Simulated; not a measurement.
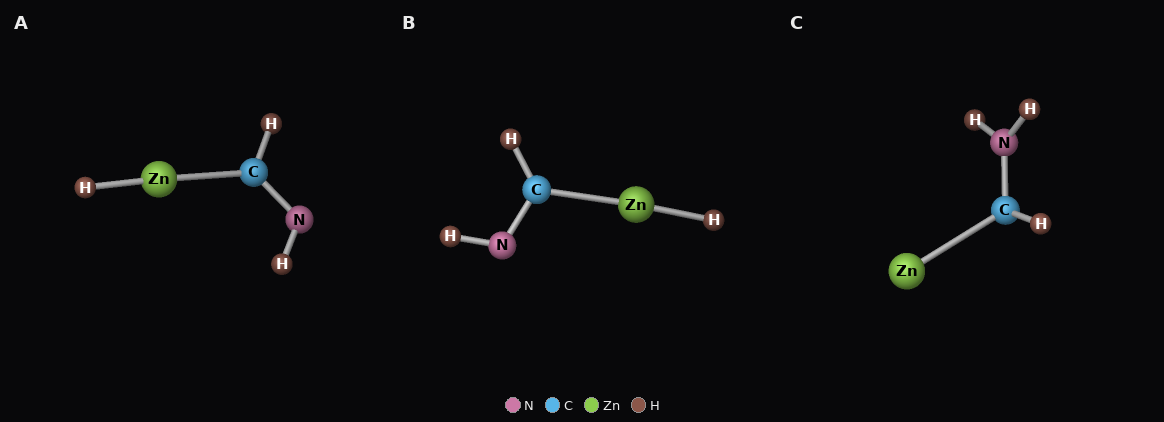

3 stationary structures of one formula. Geometries: PBE0-D4/def2-TZVP. Electronic energies: r2SCAN-D4/def2-TZVPP, without zero-point energy. No frequency run is at hand to confirm each as a minimum.

Which is lowest in energy, and by how much?

B is lowest (Cs); A lies 0.022 eV above it (Cs), C lies 0.813 eV above it (C1).

Time and hardware: 3 timed runs behind this (r2SCAN-D4/def2-TZVPP; inputs of 6 atoms) took 4.2 to 4.6 s of wall time each, on 2 threads of Arm Neoverse V1. The hosts were shared with other jobs. The program was a development build.
